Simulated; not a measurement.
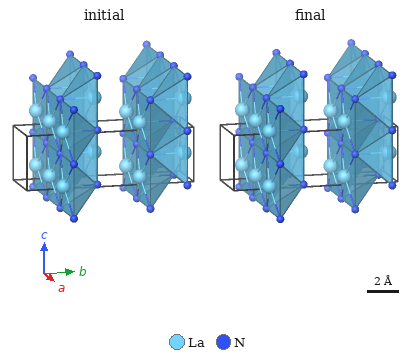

The structure of solid LaN (built on the CrB type) before (left) and after (right) a relaxation, at one scale.

Style: polyhedral. Shown: the conventional cell (2 times the calculation's cell), repeated 2 × 1 × 2 with one cell outlined, slightly off an axis. Lengths and directions refer to the drawn axes.

Case: volume × 0.960.

All numbers below come from DFT PBEsol, scalar-relativistic, plane waves, PAW. (plane-wave cutoff 420 eV; k-point mesh 10 × 10 × 8; occupations gaussian; smearing width 0.05 eV; no spin polarisation; cell relaxed at fixed volume; force threshold 0.01 eV/Å; at most 40 steps)

Q: Summarise the run.

A: The run was cut off at its time limit before the relaxation converged, so the last structure is only a point on the way. The energy falls by 8.0 meV per atom in 2 accepted moves (3 points after the start). Largest force component: 0.6 eV/Å at the start, 0.15 eV/Å at the end. The pressure goes from 5.22 to 1.92 GPa. The line search rejected the trial step at point 1 of the run. The largest moves relative to the cell, 0.038 Å, are those of La atoms. By element the largest moves are La 0.038 Å, N 0.022 Å. The drawn cell changes at constant volume: a 3.507 → 3.528 Å (+0.6 %), b 11.282 → 11.068 Å (−1.9 %), c 3.641 → 3.689 Å (+1.3 %). Near-neighbour distances that change, for instance: La–La 3.616 → 3.513 Å, La–La 3.567 → 3.604 Å, La–N 2.539 → 2.564 Å, La–La 3.507 → 3.528 Å. The space group stays Cmcm (No. 63).

Timing: the PBEsol fixed-volume relaxation behind this (4 atoms in its input) was stopped at its time limit after 27 s of wall time on 4 threads (processor not recorded). Launch command: `dft run input.yaml --threads 4 --pin off --max-ram 4096MiB --backend cpu --events-out ev --progress --plain --runs-dir out`. The program was a development build.
